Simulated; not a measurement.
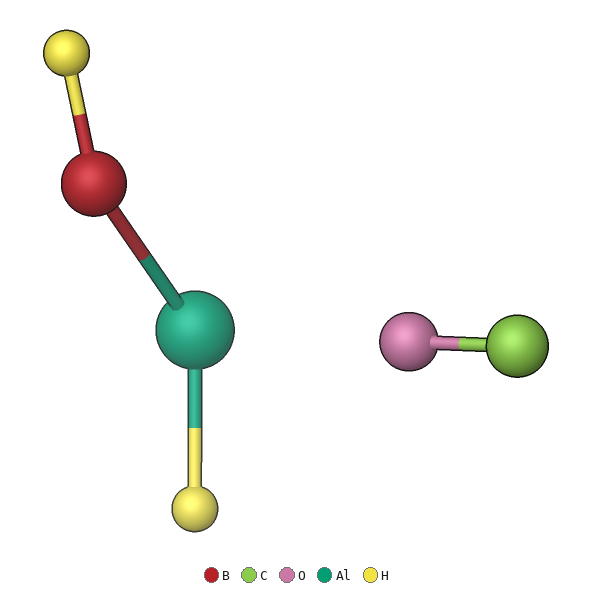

Computed geometry: PBE0-D4/def2-TZVP optimisation. No frequency run is at hand to confirm it as a minimum. Method: RKS PBE0-D4/def2-TZVPP.

Give the HOMO energy (Kohn–Sham orbital) at this level.

Answer. −5.09 eV.

Give the LUMO energy (Kohn–Sham orbital) at this level.

Answer. −2.82 eV.

Timing: the PBE0-D4/def2-TZVPP run behind this (6 atoms in its input) needed 1.6 s of wall time on 2 threads of Arm Neoverse V2. The host was shared, and the program was a development build.
